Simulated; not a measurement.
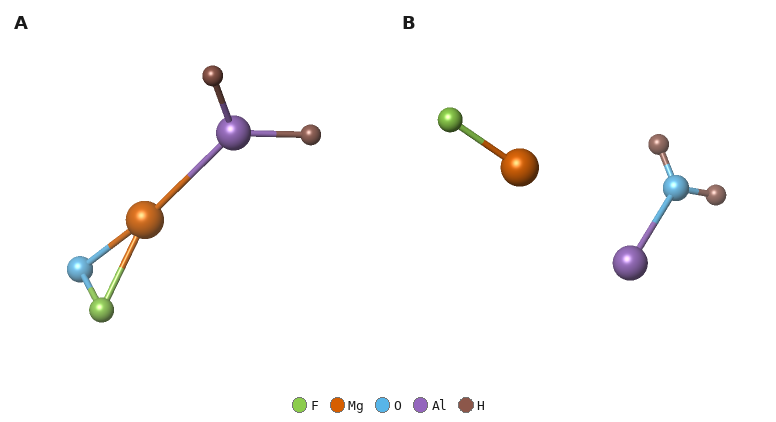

2 stationary structures of one formula. Geometries: PBE0-D4/def2-TZVP. Electronic energies: PBE0-D4/def2-TZVP, without zero-point energy. No frequency run is at hand to confirm each as a minimum.

Which structure is the most stable?

Answer. B is lowest; A lies 377.2 kJ/mol above it.

Give E(B) − E(A) in kJ/mol at these levels too: PBE-D4/def2-TZVPP; RHF-CCSD(T) (frozen core)/def2-TZVPP; B3LYP-D4/def2-TZVPP; PBE0-D4/def2-TZVP; ωB97M-V/def2-TZVPP; PBE0-D4/def2-TZVPP; r2SCAN-D4/def2-TZVPP.

```csv
level,E(B) − E(A) (kJ/mol)
PBE-D4/def2-TZVPP,−373.5
RHF-CCSD(T) (frozen core)/def2-TZVPP,−372.6
B3LYP-D4/def2-TZVPP,−377.6
PBE0-D4/def2-TZVP,−377.2
ωB97M-V/def2-TZVPP,−382.3
PBE0-D4/def2-TZVPP,−384.3
r2SCAN-D4/def2-TZVPP,−356.4
```

Time and hardware: 14 timed runs behind this (inputs of 6 atoms) took 1.4 to 47 s of wall time each (median 3.5 s), on 2 threads of Arm Neoverse V2. The hosts were shared, and the program was a development build.
